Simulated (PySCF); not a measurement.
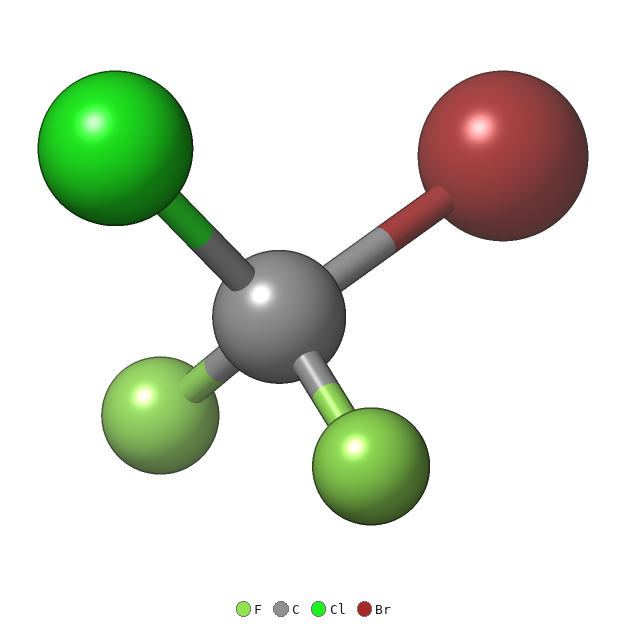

Every bond is drawn as one stick, whatever its order.

The geometry was computed by an optimisation with GFN2-xTB. No frequency run is at hand to confirm it as a minimum.

> Give the formula.

CBrClF₂, 5 atoms: 1 carbon, 1 bromine, 1 chlorine and 2 fluorine.

> Name some functional groups or characteristic bonds that it holds.

Among them: C–F bond, C–Cl bond, C–Br bond.

> What is the point group of this geometry?

Cs.

> How many atoms are distinct by symmetry?

4: 2 F, 1 C, 1 Cl, 1 Br.

> Write the SMILES.

FC(F)(Cl)Br

The parts below concern this one geometry. Atoms keep their numbers from picture to picture.

## Shape

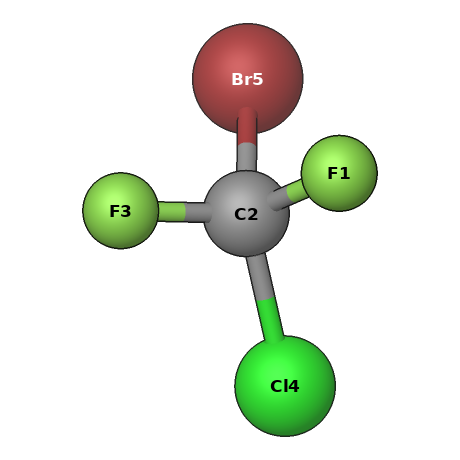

Atoms carry their numbers in the input. No frequency run is at hand to confirm it as a minimum.

> Describe the coordination of atom 2.

C2 has 4 neighbours (F1 at 1.33, F3 at 1.33, Cl4 at 1.78, Br5 at 1.95 Å); the arrangement is tetrahedral.

## Dipole moment

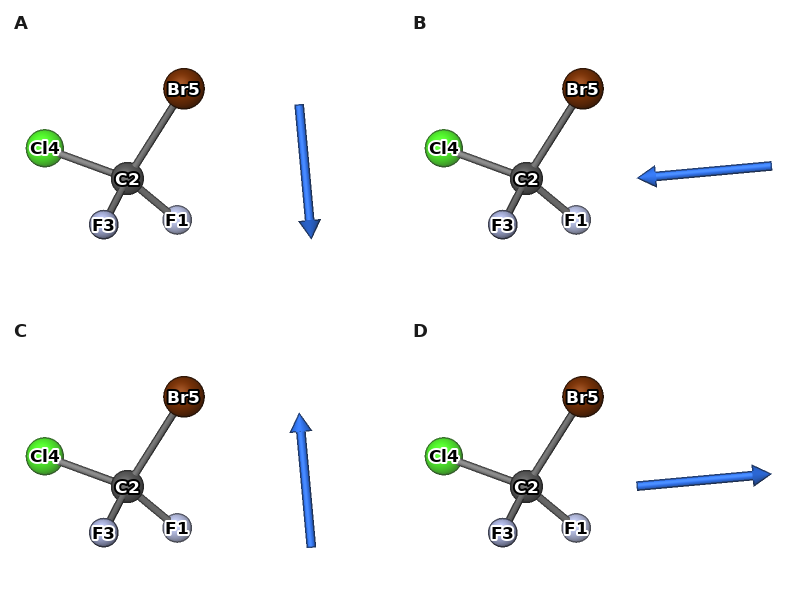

The same molecule four times, each with an arrow. No frequency run is at hand to confirm it as a minimum. Properties computed with ωB97X-D/def2-SVPD, gas phase (PySCF 2.14.0).

> Which arrow points along the dipole moment, from the negative to the positive end?

C. The dipole moment is 0.46 D; it points from the side of F1, F3 to the side of Br5 (the outermost atoms at the two ends).

## Excitation

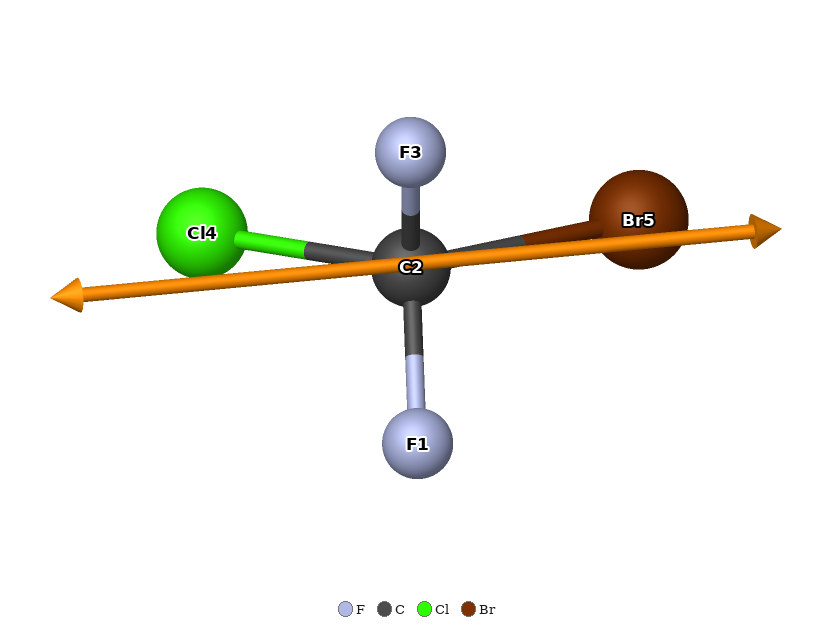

The double arrow shows the direction of the transition dipole to excited singlet state 7 (its length means nothing). No frequency run is at hand to confirm it as a minimum. Method: TDDFT ωB97X-D/def2-SVPD, vertical, gas phase, core orbitals frozen in the response (PySCF 2.14.0).

> How is the transition polarised?

Close to the long direction Cl4···Br5.

> Give its energy, strength and character.

8.64 eV (144 nm), oscillator strength 0.18, mainly HOMO−4 → LUMO (weight 0.84); transition dipole 2.35 D.

## Polarisability

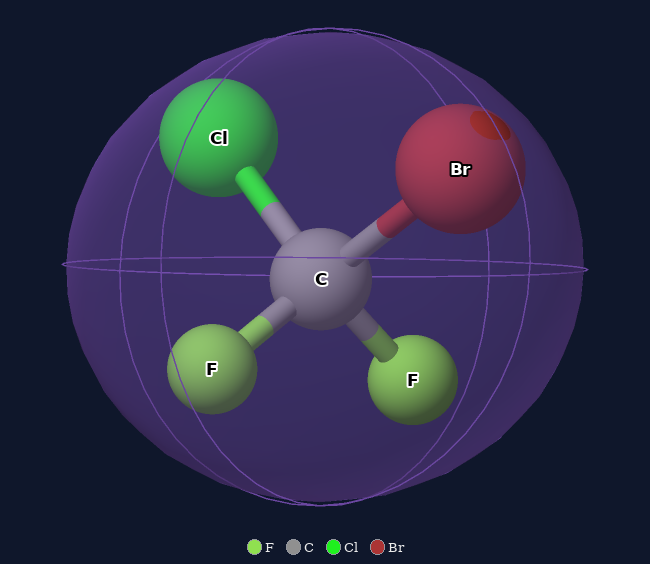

The ellipsoid shows the static dipole polarisability: its half-axes are proportional to the principal values. No frequency run is at hand to confirm it as a minimum. Method: ωB97X-D/def2-SVPD (PySCF 2.14.0).

> Give the principal values, the mean and the anisotropy.

Principal values 42.6, 47.5, 63.2 bohr³; mean 51.1 bohr³ (7.57 Å³); anisotropy 18.6 bohr³, so the longest axis is 1.48 times the shortest.

The geometry is semi-empirical. Around Br such bond lengths and angles can be off by a tenth of an ångström or more and by several degrees, and values that hang on the shape move with them.

The TDDFT wB97X-D/def2-SVPD run behind this (5 atoms in its input) took 16 s of wall time on one thread (processor not recorded).
